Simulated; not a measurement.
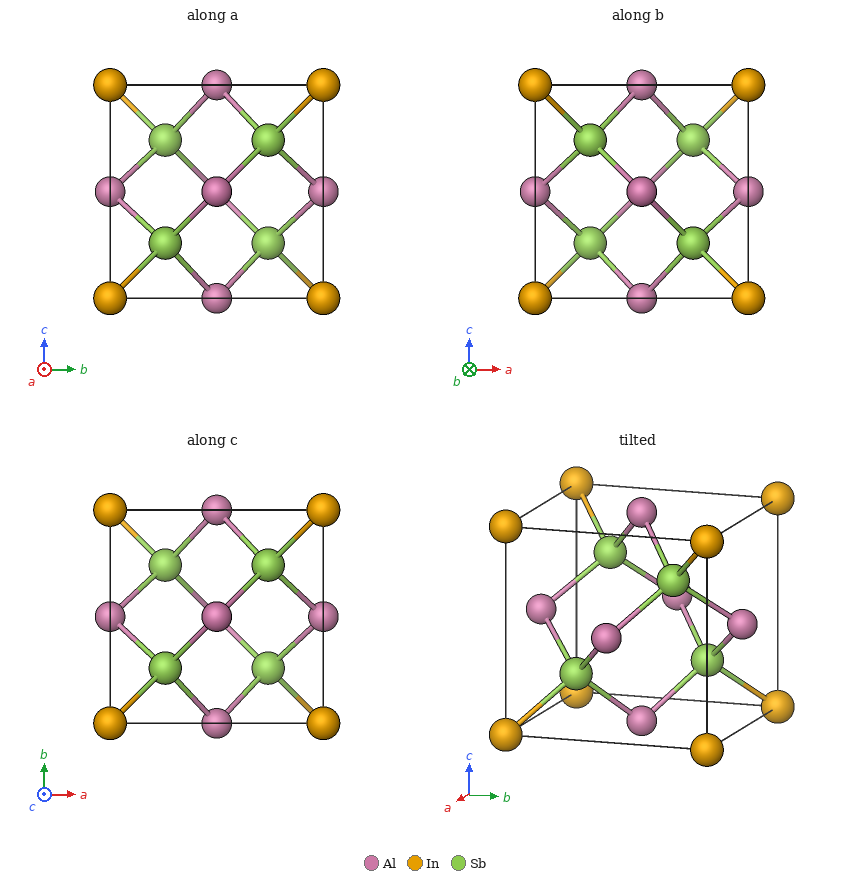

The crystal in a ball-and-stick representation, seen along the a axis, along the b axis, along the c axis and slightly off an axis. The lines enclose the conventional unit cell; boundary atoms appear with their images.

Lattice parameters: a = 6.3234 Å, b = 6.3234 Å, c = 6.3234 Å, α = 90.000°, β = 90.000°, γ = 90.000°.

Question: From the views, write a CIF with its space group and independent sites, with free fractional coordinates to two decimals.

Answer:
```cif
data_structure
_symmetry_space_group_name_H-M 'P -4 3 m'
_symmetry_Int_Tables_number 215
_cell_length_a 6.3234
_cell_length_b 6.3234
_cell_length_c 6.3234
_cell_angle_alpha 90.000
_cell_angle_beta 90.000
_cell_angle_gamma 90.000
_cell_volume 252.84
loop_
_atom_site_label
_atom_site_type_symbol
_atom_site_symmetry_multiplicity
_atom_site_Wyckoff_symbol
_atom_site_fract_x
_atom_site_fract_y
_atom_site_fract_z
_atom_site_occupancy
Al1 Al 3 c 0.50 0.50 0.00 1
In1 In 1 a 0.00 0.00 0.00 1
Sb1 Sb 4 e 0.74 0.74 0.74 1
```

Provenance: a structure type filled with these elements by a generator (whether the compound takes this form wasn't checked). Earlier steps of the study may have refined or changed the cell and positions. The program was used for an electronic-structure calculation on it.

Cost: the run behind this (8 atoms in its input, 3 SCF iterations) took 3.1 min of wall time on one thread of AMD EPYC 9R45 (Zen 5), with a peak memory of 1.1 GiB. Command: `dft run input.yaml --threads 1 --pin off --max-ram 2560MiB --backend cpu --events-out ev --progress --plain --runs-dir out`. The host was shared, so the time is rough. The program was a development build.
